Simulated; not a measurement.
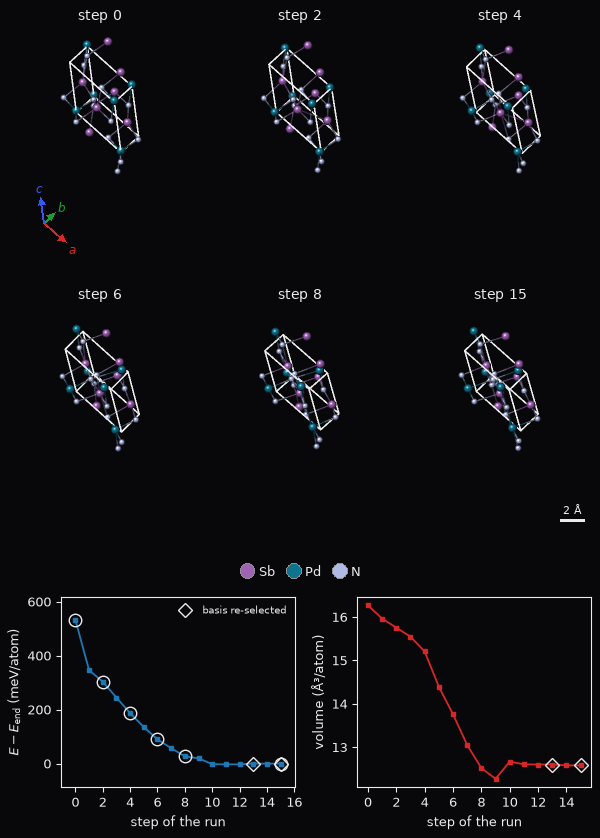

Frames of a relaxation of crystalline Sb2PdN4 (built on the Li2WS4-121 type type), marked on the history of the run. A ball-and-stick model of the cell of the calculation, seen slightly off an axis.

Case: shaken.

These are results of DFT, PBEsol, plane waves, PAW, not measurements.

Input file:
```yaml
crystal:
  lattice:
    - [-3.0390445356, 2.9635783945, 3.2815129214]
    - [2.9557898496, -2.9787419646, 3.2196076195]
    - [2.990097669, 2.9297950981, -3.2952989399]
  atoms:
    - { symbol: Sb, position: [0.5339551111, 0.0097924927, 0.5156742346] }
    - { symbol: Sb, position: [0.0215528179, 0.4877378735, 0.4615624238] }
    - { symbol: Pd, position: [-0.0157373902, 0.0307801347, 0.0112771985] }
    - { symbol: "N", position: [0.6581982226, 0.1408432578, -0.0232718679] }
    - { symbol: "N", position: [0.3197397402, 0.3230803802, 0.406164915] }
    - { symbol: "N", position: [0.1230127927, 0.6803886081, 0.0077003501] }
    - { symbol: "N", position: [0.9036269692, 0.893321803, 0.5778339809] }
kpoints:
  mp_grid: { grid: [4, 4, 4] }
hamiltonian:
  xc: pbesol
scf:
  occupations: { method: fermi_dirac, width: 0.05 }
relax:
  f_tol: 0.01
  cell: {}
  max_steps: 120
```

Run as
```bash
dft run input.yaml --threads 4 --pin off --max-ram 4608MiB --backend cpu --events-out ev --progress --plain --runs-dir out
```

What happens along the run?

Answer. Pd3 moves most relative to the cell: 0.88 Å along [−2 −3 0]. By element the largest moves are Pd 0.88 Å, Sb 0.68 Å, N 0.28 Å. The volume changes by −22.7 %, with a 5.365 → 5.341 Å (−0.5 %), b 5.289 → 5.341 Å (+1.0 %), c 5.328 → 4.543 Å (−14.7 %), α 111.9° → 115.2°, β 113.1° → 115.2°, γ 104.8° → 106.0°. Among the contacts that change: Pd3–N5 3.505 → 2.272 Å, Sb1–N4 3.452 → 2.275 Å, Sb2–N4 3.269 → 2.275 Å, Sb1–N6 3.207 → 2.275 Å. New bonds form, among them: Pd3–N5 (3.51 → 2.27 Å), Pd3–N7 (3.51 → 2.27 Å), Sb1–N4 (3.45 → 2.27 Å), Sb1–N6 (3.21 → 2.28 Å). Bond angles that change, for instance: Sb1–N4–Sb2 140.6° → 89.8°, N4–Sb1–N6 139.9° → 90.2°, N4–Sb2–N6 138.7° → 90.2°. The space group (tolerance 0.01 Å) goes from P1 (No. 1) to I4/mmm (No. 139). After 13 accepted moves (15 points after the start) the energy has fallen by 533 meV per atom. Largest force component: 6.7 eV/Å at the start, 0.0014 eV/Å at the end. Pressure: 1.84 GPa at the start and 0.00 GPa at the end. At 2 points the geometry stayed and the basis and grid were re-selected for the new cell (energy shift of 2.7 meV per atom at most each time). The run took 53 s on 4 threads of Arm Neoverse V2, on a shared host, peak memory 0.49 GiB. From step 0 to 2: Pd3 moves most (0.29 Å), volume −3.2 %, energy −229 meV per atom. From step 2 to 4: Sb1 moves most (0.40 Å), volume −3.5 %, energy −116 meV per atom. From step 4 to 6: Sb2 moves most (0.39 Å), volume −9.5 %, energy −97.1 meV per atom. From step 6 to 8: Sb2 moves most (0.22 Å), volume −9.0 %, energy −63.0 meV per atom. From step 8 to 15: N5 moves most (0.18 Å), volume +0.5 %, energy −26.9 meV per atom.

```json
{"step": "0", "E − E(0), meV/atom": "0.00", "largest force component, eV/Å": "6.6521", "pressure, GPa": "1.84", "volume, Å³/atom": "16.268", "note": ""}
{"step": "1", "E − E(0), meV/atom": "-186.46", "largest force component, eV/Å": "1.5201", "pressure, GPa": "-1.05", "volume, Å³/atom": "15.966", "note": ""}
{"step": "2", "E − E(0), meV/atom": "-229.31", "largest force component, eV/Å": "0.9205", "pressure, GPa": "0.06", "volume, Å³/atom": "15.755", "note": ""}
{"step": "3", "E − E(0), meV/atom": "-287.91", "largest force component, eV/Å": "1.0370", "pressure, GPa": "-1.03", "volume, Å³/atom": "15.548", "note": ""}
{"step": "4", "E − E(0), meV/atom": "-345.73", "largest force component, eV/Å": "1.1916", "pressure, GPa": "-2.56", "volume, Å³/atom": "15.206", "note": ""}
{"step": "5", "E − E(0), meV/atom": "-397.22", "largest force component, eV/Å": "1.1339", "pressure, GPa": "-1.12", "volume, Å³/atom": "14.396", "note": ""}
{"step": "6", "E − E(0), meV/atom": "-442.87", "largest force component, eV/Å": "1.1542", "pressure, GPa": "0.09", "volume, Å³/atom": "13.759", "note": ""}
{"step": "7", "E − E(0), meV/atom": "-475.37", "largest force component, eV/Å": "1.2437", "pressure, GPa": "1.98", "volume, Å³/atom": "13.051", "note": ""}
{"step": "8", "E − E(0), meV/atom": "-505.87", "largest force component, eV/Å": "0.6969", "pressure, GPa": "4.10", "volume, Å³/atom": "12.518", "note": ""}
{"step": "9", "E − E(0), meV/atom": "-513.06", "largest force component, eV/Å": "0.7216", "pressure, GPa": "4.29", "volume, Å³/atom": "12.273", "note": ""}
{"step": "10", "E − E(0), meV/atom": "-534.75", "largest force component, eV/Å": "0.0924", "pressure, GPa": "-1.04", "volume, Å³/atom": "12.668", "note": ""}
{"step": "11", "E − E(0), meV/atom": "-535.40", "largest force component, eV/Å": "0.0027", "pressure, GPa": "-0.05", "volume, Å³/atom": "12.606", "note": ""}
{"step": "12", "E − E(0), meV/atom": "-535.42", "largest force component, eV/Å": "0.0010", "pressure, GPa": "0.00", "volume, Å³/atom": "12.602", "note": ""}
{"step": "13", "E − E(0), meV/atom": "-532.75", "largest force component, eV/Å": "0.0022", "pressure, GPa": "-0.25", "volume, Å³/atom": "12.602", "note": "same geometry, new basis"}
{"step": "14", "E − E(0), meV/atom": "-532.84", "largest force component, eV/Å": "0.0015", "pressure, GPa": "0.00", "volume, Å³/atom": "12.582", "note": ""}
{"step": "15", "E − E(0), meV/atom": "-532.75", "largest force component, eV/Å": "0.0014", "pressure, GPa": "0.00", "volume, Å³/atom": "12.582", "note": "same geometry, new basis"}
```
